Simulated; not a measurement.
## SnS (rocksalt (001) film, 3 layers): converging the G0W0 gap

How do accuracy and time trade against each other in G0W0 on SnS (rocksalt (001) film, 3 layers)?

Program: an electronic-structure code. Level of theory: G0W0 on PBEsol, plane waves, PAW; PAW set soft_1. Results are calculated unless marked as measured.

## 1. Starting point

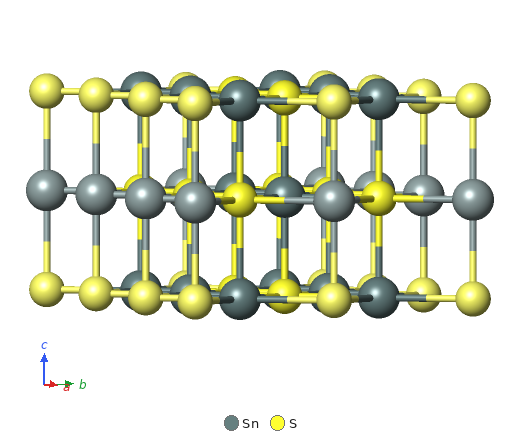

The starting structure, seen from the side, with the c axis up (tin teal, sulfur yellow). 2×1×1 cells are drawn. Some periodic images of atoms are drawn too.

The cell holds 6 atoms: 3 Sn and 3 S. Cell: a = 4.101 Å, b = 4.101 Å, c = 34.200 Å, α = 90.0°, β = 90.0°, γ = 90.0°. It derives from SnS. Vacuum lies along c.

The structure was relaxed with PBEsol (ions only). The runs that relaxed it are not among those shown. The Coulomb interaction is cut off across the vacuum.

## 2. 193 empty bands, screening to 28 eV

Now the one-shot GW correction: screening in the RPA, then the self-energy of the levels asked for. This step takes PAW set soft_1 files.

File input.yaml:

```yaml
crystal:
  lattice:
    - [4.1012193309, 0.0, 0.0]
    - [0.0, 4.1012193309, 0.0]
    - [0.0, 0.0, 34.2]
  atoms:
    - { symbol: Sn, position: [0.0, 0.0, 0.4192898877] }
    - { symbol: S, position: [0.5, 0.5, 0.4193366092] }
    - { symbol: Sn, position: [0.5, 0.5, 0.5] }
    - { symbol: S, position: [0.0, 0.0, 0.5] }
    - { symbol: Sn, position: [0.0, 0.0, 0.5807101123] }
    - { symbol: S, position: [0.5, 0.5, 0.5806633908] }
  periodic: [true, true, false]
kpoints:
  mp_grid: { grid: [4, 4, 1] }
hamiltonian:
  xc: pbesol
  pseudopotentials: { kind: paw, paw: { folder: soft_1 }, xc_functional: pbe }
scf:
  occupations: { method: fixed }
gw:
  n_empty_bands: 193
  ecut_chi: 28
  qp_bands: [v2, c2]
  qp_kpoints: band_edges
  screening: { model: contour_deformation }
```

Command:

```
> dft run input.yaml --threads 8 --pin off --max-ram 17510MiB --backend cpu --events-out ev --progress --plain --runs-dir out
```

Numbers of over 12 decimals in the logs are rounded to 6 here.

Log:

```text
Engine: dft, aarch64-unknown-linux-gnu
Pseudopotentials: kind: paw
Pseudopotential: Sn, paw, valence charge 14, recommended cutoff 420 eV (normal), soft_1/Sn.paw
Pseudopotential: S, paw, valence charge 6, recommended cutoff 420 eV (normal), soft_1/S.paw
Functional definition: PBEsol
  exchange = pbesol_x
  correlation = pbesol_c
Crystal: 6 atoms, lattice volume = 575.244 Å³
Basis set: ecut = 420 eV, 11283 PW (Γ)
Bands: 36, of which v1, the nominal top of the filled ones, is band 30 counted from 1 (29 counted from 0)
Symmetry: 16 space group operations
Space group: P4/mmm (ITA 123), of the structure as read, at distance tolerance 8.3e-5 Å
k-points: 6 of 16
Non-local potential: Sn, projectors of the file, l = 0: 2, l = 1: 2, l = 2: 2, l = 3: 1
Non-local potential: S, projectors of the file, l = 0: 2, l = 1: 2, l = 2: 1
PAW form: soft (Blöchl's): semilocal exchange-correlation on the pseudo side does not see the compensation charge
PAW frozen core: Sn, regenerated for the run's functional, and the local potential with it (the file was generated under x = pbe(κ = 0.804, μ = 0.219515), c = pbe(β = 0.066725))
PAW frozen core: S, regenerated for the run's functional, and the local potential with it (the file was generated under x = pbe(κ = 0.804, μ = 0.219515), c = pbe(β = 0.066725))
PAW one-centre angular grid: Sn, 590 points (default); XC on 64 Gauss nodes
PAW one-centre angular grid: S, 110 points (default); XC on 64 Gauss nodes
Initial density: superposition of atomic densities (neutral atoms: chi_scale 0, normalization atom)
Initial wavefunctions: pseudopotential atomic-orbital guess
Functional: x = pbesol(κ = 0.804, μ = 0.123457), c = pbesol(β = 0.046)
SCF iter   1: F=—  HF=-20507.341994 eV  |F-HF|=—  |Δ(HF+E_count)|=         —  Δρ=1.64e-2  dr2=3.82e0  ethr=3.10e-3  ⟨swp⟩=7.8  Hψ=1047  notcnv=0  defer=19
preconditioner: auto → Resta (q_TF=auto, 1.872 Å⁻¹)  ε∞=1.6  [insulator: Δε(μ)=0.523 eV  Ē_g=15.908 eV  n_scr=64 (ndim 8)  ℏωp=12.0 eV  f_vac=0.703  ε∞_Penn≈1.6  vacuum switching on, ρ_ref=1.8e-2 e/Å³]
SCF iter   2: F=—  HF=-20506.291159 eV  |F-HF|=—  |Δ(HF+E_count)|=    1.05e0  Δρ=7.05e-3  dr2=2.73e-1  ethr=3.10e-3  ⟨swp⟩=4.3  Hψ=461  notcnv=0  defer=21
SCF iter   3: F=—  HF=-20506.242776 eV  |F-HF|=—  |Δ(HF+E_count)|=   4.84e-2  Δρ=2.95e-3  dr2=5.02e-2  ethr=4.55e-4  ⟨swp⟩=2.8  Hψ=373  notcnv=0  defer=24
SCF iter   4: F=—  HF=-20506.247799 eV  |F-HF|=—  |Δ(HF+E_count)|=   5.02e-3  Δρ=1.08e-3  dr2=5.56e-2  ethr=8.37e-5  ⟨swp⟩=4.7  Hψ=451  notcnv=0  defer=24
SCF iter   5: F=—  HF=-20506.239662 eV  |F-HF|=—  |Δ(HF+E_count)|=   8.14e-3  Δρ=3.51e-4  dr2=1.01e-3  ethr=8.37e-5  ⟨swp⟩=4.7  Hψ=334  notcnv=0  defer=24
SCF iter   6: F=—  HF=-20506.239849 eV  |F-HF|=—  |Δ(HF+E_count)|=   1.86e-4  Δρ=2.48e-4  dr2=2.60e-4  ethr=1.68e-6  ⟨swp⟩=3.2  Hψ=518  notcnv=0  defer=24
SCF iter   7: F=—  HF=-20506.239855 eV  |F-HF|=—  |Δ(HF+E_count)|=   6.16e-6  Δρ=1.02e-4  dr2=9.40e-5  ethr=4.33e-7  ⟨swp⟩=3.0  Hψ=458  notcnv=0  defer=24
SCF iter   8: F=—  HF=-20506.239831 eV  |F-HF|=—  |Δ(HF+E_count)|=   2.36e-5  Δρ=3.07e-5  dr2=9.32e-6  ethr=1.57e-7  ⟨swp⟩=2.5  Hψ=405  notcnv=0  defer=23
SCF iter   9: F=—  HF=-20506.239830 eV  |F-HF|=—  |Δ(HF+E_count)|=   1.19e-6  Δρ=5.91e-6  dr2=1.93e-7  ethr=1.55e-8  ⟨swp⟩=3.0  Hψ=438  notcnv=0  defer=23
SCF iter  10: F=-20506.239830 eV  HF=-20506.239830 eV  |F-HF|=2.83e-9  |Δ(HF+E_count)|=   2.67e-9  Δρ=1.29e-6  dr2=1.13e-8  ethr=1.67e-10  ⟨swp⟩=34.8  Hψ=1586  notcnv=0
SCF 1 converged in 10 iterations: F = -20506.239830 eV  dr2 = 1.13e-8
  greatest PAW one-centre occupation: 0.993 electrons in one spin orbital (limit 2), on the Sn atom at site 2 (counted from 0), in its partial waves of l = 2
NSCF: frozen V_eff on 6 k-points
G₀W₀ screening: q 1/6
[... further progress lines ...]
SCF converged after 10 iterations
Free energy (F): -20506.239830 eV
Harris-Foulkes:  -20506.239830 eV  (|F-HF|=2.83e-9)
Internal energy: -20506.239830 eV  (E = F + TS)
E sigma→0 (E₀):  -20506.239830 eV
Fermi energy:    -4.095672 eV
--- Per-component energies (eV) ---
  E_band       = -1070.111623
  E_kinetic    = 811.018551
  E_local      = -117850.626700  (includes V_loc(G=0)·N_el)
  E_nonlocal   = 545.616857
  E_hartree    = 58450.342816
  E_xc         = -636.233496
  E_vxc        = -485.724021  (∫ρ·V_xc dr)
  E_paw        = -14659.096529  (= ΣΔE_a)
  E_vpaw       = -991.085619  (= ΣTr[D̂ρ^β])
  E_aug_tail   = 0.000866  (compensation charges beyond the density's cutoff)
  E_ewald      = 52831.697438
  E_core_change = 1.040367  (= ΣΔE_core)
  E_smearing   = -0.000000  (= −TS)
  E_closure    = 0.000000  (closes the sum)
  Σ components = -20506.239830   (vs F -20506.239830, Δ=0.00e0)
--- Band table (eV; the first three rows and the last of 6) ---
  k-point 0: bands = [... 26 lower, -6.8326, -6.8326, -6.2053, -5.9475, -2.2087, -2.0904, -1.1825 (-1.1825°), -0.2001 (-0.2227°), ... 2 higher]
  k-point 1: bands = [... 26 lower, -6.5450, -5.9165, -5.6821, -5.1843, -2.9958, -1.8878, -1.7531, -1.6969, ... 2 higher]
  k-point 2: bands = [... 26 lower, -6.2996, -4.8367, -4.2992, -4.0957, -3.8133, -3.6694, -3.0826, -2.9885, ... 2 higher]
  k-point 5: bands = [... 26 lower, -8.3177, -7.3418, -7.1394, -5.1854, -2.6587, -0.6471, -0.6471, -0.4475, ... 2 higher]
  ° read free of the cell's end (the report's vacuum.weakly_bound_levels)
--- G₀W₀: contour deformation, 7 samples at zero and on the imaginary axis and 1 off it, 16 q-points, 193 empty bands' worth ---
  eigenvalues of the whole cell's RPA ε∞ on this k-mesh (on a slab, of 1 + 4πα/V) = 1.2341, 29.2004, 29.2004; static W/v taken at q = 0 is 0.193403
  gw.qp_kpoints: band_edges: 3 of 6 stored k-points solved, in 1 pass; an edge of the gap read off the rows below is read off those points alone
    valence top: of the k-points left out ik 4 came nearest to being solved in a further pass, in band 30 (counted from 1, as in the quasiparticle table): it holds the edge there only if its correction is more favourable than any solved in that band by at least 1.027 eV; those differ by 0.210 eV
    conduction bottom: of the k-points left out ik 4 came nearest to being solved in a further pass, in band 31 (counted from 1, as in the quasiparticle table): it holds the edge there only if its correction is more favourable than any solved in that band by at least 0.580 eV; those differ by 0.062 eV
    ik  band        ε_KS         Σx   Σc(E_QP)       V_xc       Z   E_QP_lin       E_QP  E_QP is
     0    29     -6.2053   -14.8894     2.2312   -12.8990  0.6259    -5.9700    -5.9644  root
     0    30     -5.9475   -17.2643     2.4258   -15.1812  0.6346    -5.6175    -5.6047  root
     0    31     -2.2087    -8.9050    -3.2913   -12.6135  0.6276    -1.7462    -1.7915  root
     0    32     -2.0904    -5.5092    -3.1858    -8.9166  0.6636    -1.8600    -1.8688  root
     2    29     -4.2992   -15.4684     1.1528   -14.8001  0.6486    -3.8364    -3.8147  root
     2    30     -4.0957   -14.8052     0.7787   -14.5792  0.6585    -3.5660    -3.5429  root
     2    31     -3.8133    -8.0869    -3.1575   -11.6161  0.6635    -3.4117    -3.4416  root
     2    32     -3.6694    -9.1037    -3.0161   -12.5592  0.6621    -3.1816    -3.2301  root
     3    29     -5.2114   -15.8609     1.6663   -14.5953  0.6326    -4.8299    -4.8106  root
     3    30     -4.8827   -15.8597     1.5042   -14.8139  0.6501    -4.4443    -4.4242  root
     3    31     -2.9927    -8.7892    -3.2272   -12.4500  0.6524    -2.5106    -2.5591  root
     3    32     -2.8009    -8.5183    -3.3112   -12.2897  0.6501    -2.2903    -2.3407  root
```

It took 25 s on 8 threads of Arm Neoverse V1, shared host; peak memory 2.4 GiB; 3.1 min of CPU time.

This step gave:

| Quantity | Value |
| --- | --- |
| bands summed | 223 |
| plane waves in the screening matrix | 197 |
| q-points in the mesh | 16 |
| G0W0 gap on the mesh | 0.1013 eV |
| k of the valence top | 0, -0.5, 0 |
| k of the conduction bottom | 0, -0.5, 0 |
| starting gap on the mesh | 0.2824 eV |
| Z at the valence top | 0.6585 |
| Z at the conduction bottom | 0.6635 |
| least direct G0W0 gap on the computed points | 0.1013 eV |

The gap on the mesh goes from 0.28 eV to 0.10 eV, a correction of −0.18 eV. Between the two edge states, bare exchange in place of the xc potential would open the gap by 3.76 eV, and correlation takes back 3.94 eV.

## 3. 461 empty bands, screening to 50 eV

Bands and screening cutoff are moved together, since each hides the error of the other.

input.yaml, as its differences from that of step 2:

```diff
@@ -20,5 +20,6 @@
   occupations: { method: fixed }
+  convergence: { dr2_threshold: 1.0e-10 }
 gw:
-  n_empty_bands: 193
-  ecut_chi: 28
+  n_empty_bands: 461
+  ecut_chi: 50.0
   qp_bands: [v2, c2]
```

Log:

```text
[...]
Crystal: 6 atoms, lattice volume = 575.244 Å³
Basis set: ecut = 420 eV, 11283 PW (Γ)
Bands: 36, of which v1, the nominal top of the filled ones, is band 30 counted from 1 (29 counted from 0)
[... 1 set-up line as in the run before ...]
[...]
k-points: 6 of 16
[...]
SCF iter   1: F=—  HF=-20507.341994 eV  |F-HF|=—  |Δ(HF+E_count)|=         —  Δρ=1.64e-2  dr2=3.82e0  ethr=3.10e-3  ⟨swp⟩=7.8  Hψ=1047  notcnv=0  defer=19
[...]
SCF iter  12: F=-20506.239830 eV  HF=-20506.239830 eV  |F-HF|=3.64e-12  |Δ(HF+E_count)|=  3.27e-11  Δρ=7.17e-8  dr2=3.84e-11  ethr=1.00e-12  ⟨swp⟩=39.7  Hψ=1684  notcnv=0
SCF 1 converged in 12 iterations: F = -20506.239830 eV  dr2 = 3.84e-11
[...]
NSCF: frozen V_eff on 6 k-points
G₀W₀ screening: q 1/6
[... further progress lines ...]
SCF converged after 12 iterations
Free energy (F): -20506.239830 eV
[...]
Internal energy: -20506.239830 eV  (E = F + TS)
E sigma→0 (E₀):  -20506.239830 eV
Fermi energy:    -4.095605 eV
[...]
--- Band table (eV; the first three rows and the last of 6) ---
  k-point 0: bands = [... 26 lower, -6.8326, -6.8326, -6.2052, -5.9474, -2.2086, -2.0903, -1.1825 (-1.1824°), -0.2001 (-0.2227°), ... 2 higher]
  k-point 1: bands = [... 26 lower, -6.5449, -5.9165, -5.6820, -5.1842, -2.9958, -1.8877, -1.7531, -1.6968, ... 2 higher]
  k-point 2: bands = [... 26 lower, -6.2995, -4.8367, -4.2992, -4.0956, -3.8132, -3.6694, -3.0826, -2.9884, ... 2 higher]
  k-point 5: bands = [... 26 lower, -8.3176, -7.3418, -7.1393, -5.1853, -2.6586, -0.6470, -0.6470, -0.4474, ... 2 higher]
  ° read free of the cell's end (the report's vacuum.weakly_bound_levels)
[...]
0    29     -6.2052   -14.8893     2.0266   -12.8990  0.6288    -6.1699    -6.1690  root
     0    30     -5.9474   -17.2643     2.1839   -15.1812  0.6275    -5.8475    -5.8465  root
     0    31     -2.2086    -8.9050    -3.4680   -12.6135  0.6206    -1.9560    -1.9682  root
     0    32     -2.0903    -5.5092    -3.3382    -8.9165  0.6602    -2.0207    -2.0212  root
     2    29     -4.2992   -15.4684     0.8630   -14.8001  0.6437    -4.1089    -4.1045  root
     2    30     -4.0956   -14.8051     0.4778   -14.5792  0.6534    -3.8503    -3.8437  root
     2    31     -3.8132    -8.0870    -3.3028   -11.6161  0.6599    -3.5778    -3.5869  root
     2    32     -3.6694    -9.1036    -3.1883   -12.5591  0.6579    -3.3880    -3.4022  root
     3    29     -5.2113   -15.8608     1.3920   -14.5953  0.6282    -5.0870    -5.0849  root
     3    30     -4.8826   -15.8597     1.2204   -14.8139  0.6446    -4.7116    -4.7079  root
     3    31     -2.9927    -8.7892    -3.4006   -12.4500  0.6478    -2.7185    -2.7325  root
     3    32     -2.8008    -8.5184    -3.4845   -12.2897  0.6459    -2.5007    -2.5141  root
```

Wall time 79 s (8 threads); peak memory 5.9 GiB.

This step gave:

- bands summed: 491
- plane waves in the screening matrix: 491
- q-points in the mesh: 16
- G0W0 gap on the mesh: 0.2567 eV
- k of the valence top: 0, -0.5, 0
- k of the conduction bottom: 0, -0.5, 0
- starting gap on the mesh: 0.2824 eV
- Z at the valence top: 0.6534
- Z at the conduction bottom: 0.6599
- least direct G0W0 gap on the computed points: 0.2567 eV

Against the run with 4×4×1 mesh, 193 empty bands, screening to 28 eV, PAW set soft_1 files, the gap moves by +0.16 eV.

## 4. Convergence and cost

Times are wall times on 8 threads of Arm Neoverse V1, shared host, good to a factor of about two.

```
 mesh           files            frequency  bands summed  cutoff (eV)  start (eV)  G0W0 (eV)  time  host memory (GiB)
4×4×1  PAW set soft_1  contour deformation           223           28       0.282      0.101  25 s                2.4
4×4×1  PAW set soft_1  contour deformation           491           50       0.282      0.257  79 s                5.9
```

How the two edges are built up, in eV (the quasiparticle level is the starting level plus Σx plus Σc less Vxc):

```
      run               edge  start      Σx     Σc     Vxc     Z     QP
223 bands        valence top  -4.10  -14.81   0.78  -14.58  0.66  -3.54
223 bands  conduction bottom  -3.81   -8.09  -3.16  -11.62  0.66  -3.44
491 bands        valence top  -4.10  -14.81   0.48  -14.58  0.65  -3.84
491 bands  conduction bottom  -3.81   -8.09  -3.30  -11.62  0.66  -3.59
```

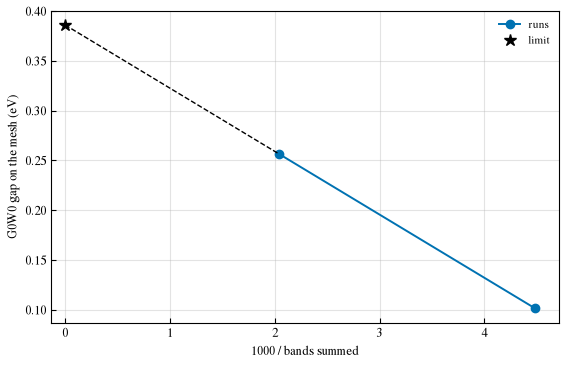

The gap against one over the number of bands; the dashed line carries the two highest rungs to the limit.

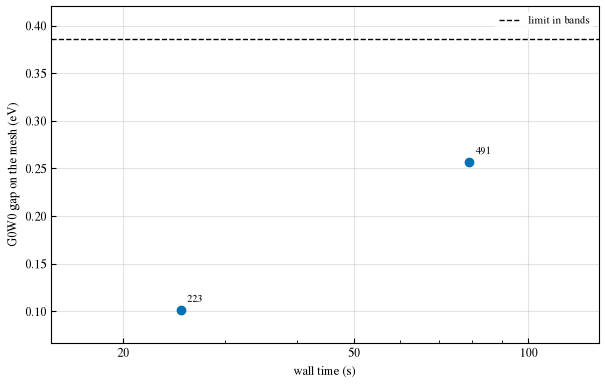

Result against wall time.

## 5. What came out

```
223 bands, 28 eV                    : 0.101 eV
491 bands, 50 eV                    : 0.257 eV
estimated limit in bands and cutoff : 0.39 eV
mesh and start                      : 4×4×1, PBEsol
```

**Reading.** A line in one over the bands through the two rungs gives 0.39 eV, +0.13 eV from the top rung; with two points alone it is an unchecked estimate. The rungs stand 0.28 eV (223 bands) and 0.13 eV (491 bands) from it. From 223 to 491 bands the gap moves by +0.16 eV while the time grows 3.1-fold. Σc changes by −0.30 eV at the valence top and −0.15 eV at the conduction bottom, so the valence edge carries most of the change. In a film the band edges may be surface states, so its gap need not approach the bulk's. At these cutoffs the gaps of films stand short of the band limit, often by tenths of an eV, while the trend with thickness is less touched. The mesh in the plane is coarse for a sheet; gap and any exciton binding can still move on denser ones. The many-body steps are scalar-relativistic: spin-orbit coupling is not in them.

[Paths, hosts, dates, memory and timing lines, banners, echoed tables and standing remarks are left out of the program output.]

[Logs are printed without paths, hosts, clocks, repeated set-up lines and the standing remarks that a program may print on its own settings, such as how far it seeks lower states.]

[Runs of the session that timed out or met a known fault of the program may be left out.]

[Cells called generated may have been cut or substituted from an entry of the Crystallography Open Database or the Materials Project.]

[Hosts, paths, dates, database ids (printed as entryN), source tags and the programs' standing remarks are cut or masked in the printed files.]
